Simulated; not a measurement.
System: HfS2 (1T monolayer).

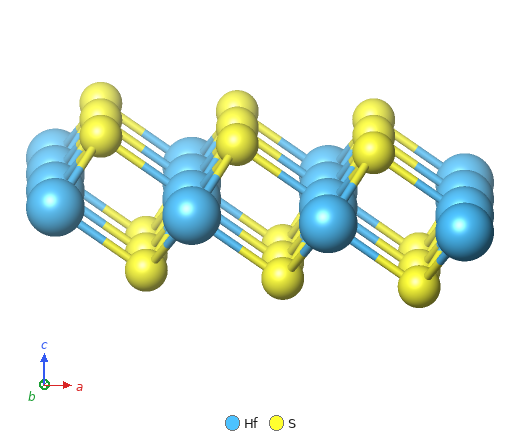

The structure (hafnium blue, sulfur yellow). 3×3×1 cells are drawn. Some periodic images of atoms are drawn too.

The cell holds 3 atoms: 1 Hf and 2 S. Cell: a = 3.622 Å, b = 3.622 Å, c = 29.000 Å, α = 90.0°, β = 90.0°, γ = 120.0°. Vacuum lies along c.

```xyz
3
Lattice="3.6222 0.0000 0.0000 -1.8111 3.1369 0.0000 0.0000 0.0000 29.0000" Properties=species:S:1:pos:R:3
Hf    0.0000    0.0000   14.5000
S     0.0000    2.0913   15.9530
S     1.8111    1.0456   13.0470
```

The structure was relaxed with PBE-D3(BJ). At the settings of the band run the largest force is still 0.07 eV/Å. The runs that relaxed it are not among those shown. Spin-orbit coupling is left out unless a run names it.

Gaps computed with an electronic-structure code without a self-energy: PBE 1.22 eV and HSE06 2.06 eV.

Question: What gap should G0W0 on PBE give (6×6×1 mesh, 438 empty bands, screening to 70 eV, PAW set soft_1 files)?

About 2.37 eV: on its mesh the run moves the gap from 1.22 eV by +1.16 eV. Among the scalar-relativistic levels given, HSE06 is nearest (−0.31 eV). Bands and cutoff are finite, so the gap is not at the basis limit. The miss can reach some tenths of an eV and take either sign; the mesh is an error of its own. The mesh in the plane is coarse for a sheet; gap and any exciton binding can still move on denser ones. The many-body steps are scalar-relativistic: spin-orbit coupling is not in them.

Wall times of the underlying runs (HfS2, 3 atoms, k-mesh 6×6×1, cutoff 420 eV), all on 1 × NVIDIA H100 80GB HBM3 (shared by up to 6 runs) with 3 threads of AMD EPYC 7R13 (Zen 3), shared host:

| run | level | empty bands | screening cutoff | frequencies | wall time |
| --- | --- | --- | --- | --- | --- |
| SCF and bands | PBE | – | – | – | 4.2 s |
| G0W0 | PBE | 438 | 70 eV | contour deformation | 20 s |
| SCF and bands | HSE06 | – | – | – | 20 s |

[Paths, hosts, dates, memory and timing lines, banners, echoed tables and standing remarks are left out of the program output.]

[Logs are printed without paths, hosts, clocks, repeated set-up lines and the standing remarks that a program may print on its own settings, such as how far it seeks lower states.]

[Runs of the session that timed out or met a known fault of the program may be left out.]

[Cells called generated may have been cut or substituted from an entry of the Crystallography Open Database or the Materials Project.]

[Hosts, paths, dates, database ids (printed as entryN), source tags and the programs' standing remarks are cut or masked in the printed files.]
